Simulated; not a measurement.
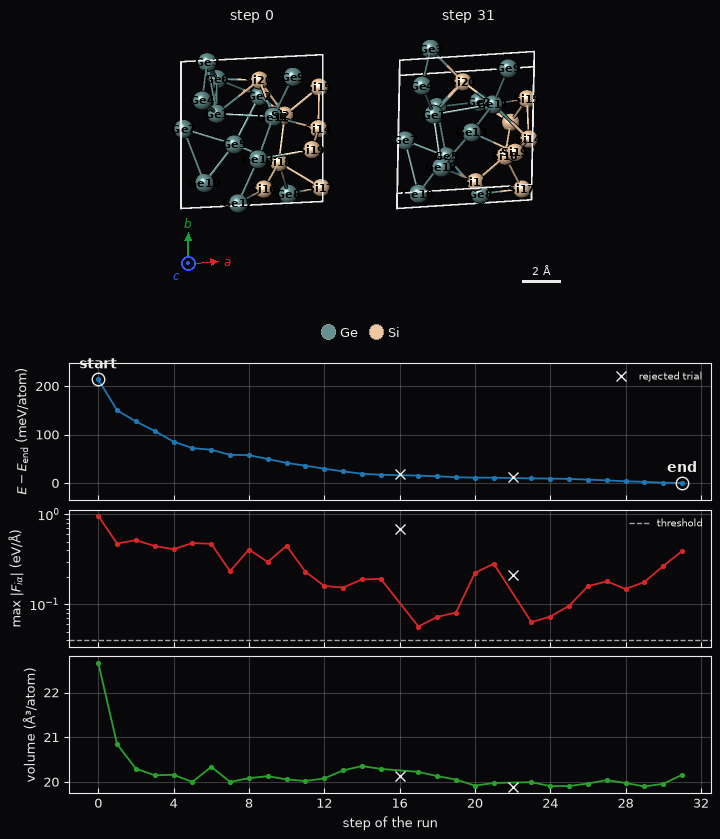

First and last geometry of a relaxation of an amorphous cell of composition Si₈Ge₁₃ (coarse preliminary run), with the history of the run. The picture is a ball-and-stick view of the cell of the calculation, seen along the c axis.

Case: the last frame of the dynamics.

Method: DFT PBE, scalar-relativistic, plane waves, PAW.

Input
```yaml
crystal:
  lattice:
    - [7.560165, 0.189652, -0.066185]
    - [0.189652, 7.81616, 0.119619]
    - [-0.066185, 0.119619, 8.062796]
  atoms:
    - { symbol: Ge, position: [0.2505990797, 0.6333522512, 0.5666015948] }
    - { symbol: Ge, position: [0.5527157672, 0.7401941879, 0.0144474837] }
    - { symbol: Ge, position: [0.1846412715, 0.9879323771, 0.5896279115] }
    - { symbol: Ge, position: [0.1492210562, 0.7285983483, 0.858934922] }
    - { symbol: Ge, position: [0.3754355683, 0.4187793672, 0.1205158194] }
    - { symbol: Ge, position: [0.2533644504, 0.8697662562, 0.238577886] }
    - { symbol: Ge, position: [0.0175849659, 0.5411303327, 0.1063044965] }
    - { symbol: Ge, position: [0.7555881312, 0.0644570403, 0.073023752] }
    - { symbol: Ge, position: [0.7891440843, 0.8592648939, 0.8089506452] }
    - { symbol: Ge, position: [0.1652696734, 0.1652255229, 0.0835103495] }
    - { symbol: Ge, position: [0.6506317011, 0.5940343864, 0.6657886991] }
    - { symbol: Ge, position: [0.4023749077, 0.0151335426, 0.8275279534] }
    - { symbol: Ge, position: [0.5433293833, 0.3093805248, 0.867264606] }
    - { symbol: Si, position: [0.968753612, 0.4970792309, 0.6074150162] }
    - { symbol: Si, position: [0.9739060413, 0.7803226055, 0.3852989618] }
    - { symbol: Si, position: [0.5843601429, 0.1040222459, 0.5536864464] }
    - { symbol: Si, position: [0.9868887725, 0.0951937343, 0.3417938434] }
    - { symbol: Si, position: [0.6902719982, 0.2802326926, 0.338602898] }
    - { symbol: Si, position: [0.9236193406, 0.3567311244, 0.8784477987] }
    - { symbol: Si, position: [0.5532783879, 0.848384912, 0.3860687582] }
    - { symbol: Si, position: [0.7318205309, 0.6002873018, 0.3113664561] }
  symmetry: { detect: false }
basis:
  ecutwfc: 420
kpoints:
  mp_grid: { grid: [2, 2, 2], shift: [0.5, 0.5, 0.5] }
hamiltonian:
  xc: pbe
scf:
  occupations: { method: gaussian, width: 0.1 }
  lower_state_search: "off"
output:
  forces: true
  stress: true
  eigenvalues: true
relax:
  adjacent_minimum: "off"
  f_tol: 0.04
  max_steps: 70
  cell: { stress_tol: 0.3 }
```

Command:
```bash
dft run input.yaml --threads 2 --pin off --max-ram 5120MiB --backend cpu --events-out ev --progress --plain --runs-dir out
```

Did the run converge, and what did it change?

The run was cut off at its time limit before the relaxation converged, so the last structure is only a point on the way. The largest move relative to the cell is that of Ge12, 1.40 Å roughly along [−1 3 −1]. By element the largest moves are Ge 1.40 Å, Si 1.14 Å. The drawn cell changes as follows: a 7.563 → 7.177 Å (−5.1 %), b 7.819 → 7.162 Å (−8.4 %), c 8.064 → 8.510 Å (+5.5 %), α 88.3° → 76.3°, β 91.0° → 90.3°, γ 87.2° → 85.3°; the volume changes by −11.1 %. Among the contacts that change: Ge3–Ge5 5.257 → 2.714 Å, Ge12–Si14 5.128 → 2.820 Å, Ge1–Ge12 5.280 → 3.007 Å, Si20–Si21 2.406 → 3.946 Å. New near contacts form: Ge3–Ge5 (5.26 → 2.71 Å), Ge8–Si20 (3.42 → 2.58 Å), Si14–Si18 (3.53 → 2.38 Å). Near contacts open: Ge2–Ge12 (2.77 → 3.82 Å), Si20–Si21 (2.41 → 3.95 Å). Among the angles between lasting bonds that change: Ge6–Si20–Si16 109.0° → 163.6°, Ge3–Si17–Si18 129.4° → 77.9°, Ge7–Si21–Si15 69.4° → 117.4°. The energy falls by 214 meV per atom in 29 accepted moves (31 points after the start). The largest force component goes from 0.96 to 0.39 eV/Å. The pressure goes from −2.96 to −0.29 GPa. The line search rejected the trial steps at points 16, 22 of the run, counted from 0.

```json
{"step": "0", "E − E(0), meV/atom": "0.00", "largest force component, eV/Å": "0.9639", "pressure, GPa": "-2.96", "volume, Å³/atom": "22.667", "note": ""}
{"step": "1", "E − E(0), meV/atom": "-63.72", "largest force component, eV/Å": "0.4751", "pressure, GPa": "-0.06", "volume, Å³/atom": "20.845", "note": ""}
{"step": "2", "E − E(0), meV/atom": "-86.58", "largest force component, eV/Å": "0.5179", "pressure, GPa": "0.77", "volume, Å³/atom": "20.296", "note": ""}
{"step": "3", "E − E(0), meV/atom": "-106.51", "largest force component, eV/Å": "0.4454", "pressure, GPa": "0.58", "volume, Å³/atom": "20.148", "note": ""}
{"step": "4", "E − E(0), meV/atom": "-128.33", "largest force component, eV/Å": "0.4107", "pressure, GPa": "-0.11", "volume, Å³/atom": "20.158", "note": ""}
{"step": "5", "E − E(0), meV/atom": "-141.70", "largest force component, eV/Å": "0.4811", "pressure, GPa": "-0.01", "volume, Å³/atom": "19.997", "note": ""}
{"step": "6", "E − E(0), meV/atom": "-145.09", "largest force component, eV/Å": "0.4718", "pressure, GPa": "-0.89", "volume, Å³/atom": "20.338", "note": ""}
{"step": "7", "E − E(0), meV/atom": "-155.60", "largest force component, eV/Å": "0.2337", "pressure, GPa": "0.00", "volume, Å³/atom": "19.999", "note": ""}
{"step": "8", "E − E(0), meV/atom": "-156.14", "largest force component, eV/Å": "0.4077", "pressure, GPa": "-0.04", "volume, Å³/atom": "20.084", "note": ""}
{"step": "9", "E − E(0), meV/atom": "-164.29", "largest force component, eV/Å": "0.2966", "pressure, GPa": "-0.27", "volume, Å³/atom": "20.128", "note": ""}
{"step": "10", "E − E(0), meV/atom": "-172.24", "largest force component, eV/Å": "0.4483", "pressure, GPa": "-0.06", "volume, Å³/atom": "20.054", "note": ""}
{"step": "11", "E − E(0), meV/atom": "-177.90", "largest force component, eV/Å": "0.2314", "pressure, GPa": "0.18", "volume, Å³/atom": "20.019", "note": ""}
{"step": "12", "E − E(0), meV/atom": "-184.08", "largest force component, eV/Å": "0.1606", "pressure, GPa": "0.21", "volume, Å³/atom": "20.078", "note": ""}
{"step": "13", "E − E(0), meV/atom": "-189.66", "largest force component, eV/Å": "0.1539", "pressure, GPa": "0.01", "volume, Å³/atom": "20.257", "note": ""}
{"step": "14", "E − E(0), meV/atom": "-194.49", "largest force component, eV/Å": "0.1895", "pressure, GPa": "-0.06", "volume, Å³/atom": "20.353", "note": ""}
{"step": "16", "E − E(0), meV/atom": "-195.99", "largest force component, eV/Å": "0.6806", "pressure, GPa": "0.15", "volume, Å³/atom": "20.137", "note": "rejected"}
{"step": "17", "E − E(0), meV/atom": "-198.40", "largest force component, eV/Å": "0.0569", "pressure, GPa": "-0.03", "volume, Å³/atom": "20.223", "note": ""}
{"step": "18", "E − E(0), meV/atom": "-199.85", "largest force component, eV/Å": "0.0727", "pressure, GPa": "0.03", "volume, Å³/atom": "20.129", "note": ""}
{"step": "19", "E − E(0), meV/atom": "-201.74", "largest force component, eV/Å": "0.0814", "pressure, GPa": "-0.03", "volume, Å³/atom": "20.051", "note": ""}
{"step": "20", "E − E(0), meV/atom": "-202.59", "largest force component, eV/Å": "0.2239", "pressure, GPa": "0.15", "volume, Å³/atom": "19.916", "note": ""}
{"step": "21", "E − E(0), meV/atom": "-202.69", "largest force component, eV/Å": "0.2834", "pressure, GPa": "-0.08", "volume, Å³/atom": "19.975", "note": ""}
{"step": "22", "E − E(0), meV/atom": "-201.09", "largest force component, eV/Å": "0.2147", "pressure, GPa": "0.24", "volume, Å³/atom": "19.883", "note": "rejected"}
{"step": "23", "E − E(0), meV/atom": "-204.13", "largest force component, eV/Å": "0.0635", "pressure, GPa": "-0.11", "volume, Å³/atom": "19.993", "note": ""}
{"step": "24", "E − E(0), meV/atom": "-204.54", "largest force component, eV/Å": "0.0733", "pressure, GPa": "0.15", "volume, Å³/atom": "19.906", "note": ""}
{"step": "25", "E − E(0), meV/atom": "-205.27", "largest force component, eV/Å": "0.0966", "pressure, GPa": "0.17", "volume, Å³/atom": "19.908", "note": ""}
{"step": "27", "E − E(0), meV/atom": "-208.23", "largest force component, eV/Å": "0.1809", "pressure, GPa": "-0.14", "volume, Å³/atom": "20.040", "note": ""}
{"step": "28", "E − E(0), meV/atom": "-210.11", "largest force component, eV/Å": "0.1483", "pressure, GPa": "0.04", "volume, Å³/atom": "19.975", "note": ""}
{"step": "29", "E − E(0), meV/atom": "-211.20", "largest force component, eV/Å": "0.1776", "pressure, GPa": "0.21", "volume, Å³/atom": "19.898", "note": ""}
{"step": "30", "E − E(0), meV/atom": "-213.04", "largest force component, eV/Å": "0.2673", "pressure, GPa": "0.15", "volume, Å³/atom": "19.957", "note": ""}
{"step": "31", "E − E(0), meV/atom": "-213.84", "largest force component, eV/Å": "0.3923", "pressure, GPa": "-0.29", "volume, Å³/atom": "20.158", "note": ""}
```

Limits of the set-up: the periodic images lie only 7.6 Å apart, so the values are limited by the cell's size.

Time and hardware: the PBE cell relaxation behind this (21 atoms in its input) was stopped at its time limit after 10 min of wall time on 2 threads of Arm Neoverse V2, with a peak memory of 0.97 GiB. The host was shared, and the program was a development build.
